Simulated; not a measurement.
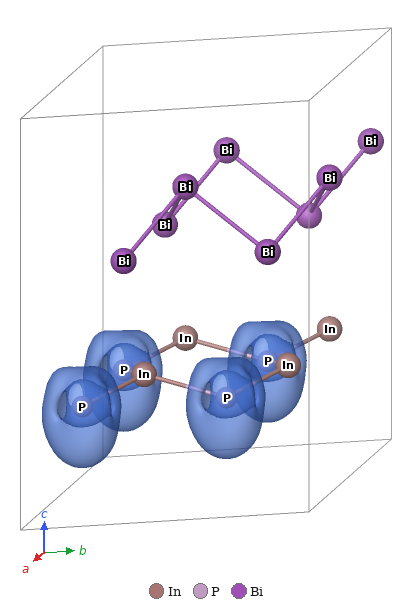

Figure. InBi2P (slab). Isosurface of the ELF at 0.75 (blue), seen slightly off an axis. Only the valence region is drawn (cores and ρ < 0.01 e/Å³ removed). Sticks mark near contacts.

A point of a scan over the structure, not its minimum; PAW files of the earlier set (soft_1).

Theory: DFT PBE+D3(BJ), scalar-relativistic, plane waves, PAW.

In a PAW calculation such maps are meaningful between the atoms, not at the nuclei.

Q: Describe the localisation domains.

A: At this value the surface marks out one region wrapped around P (its valence shell), counted in one cell of 4 atoms. Counts are for one cell; the picture repeats the cell along the surface. Profiles from the grid: In–P (2.50 Å): the ELF peaks at about 0.85 in the valence shell of P, 0.9 Å from its nucleus, and is about 0.55 at the midpoint. Bi–Bi (3.01 Å): the ELF reaches about 0.55 near the midpoint.

Timing: the PBE+D3(BJ) single point behind this (4 atoms in its input) took 29 s on one thread of Arm Neoverse V2, with a peak memory of 0.52 GiB. The host was shared with other jobs. The program was a development build.
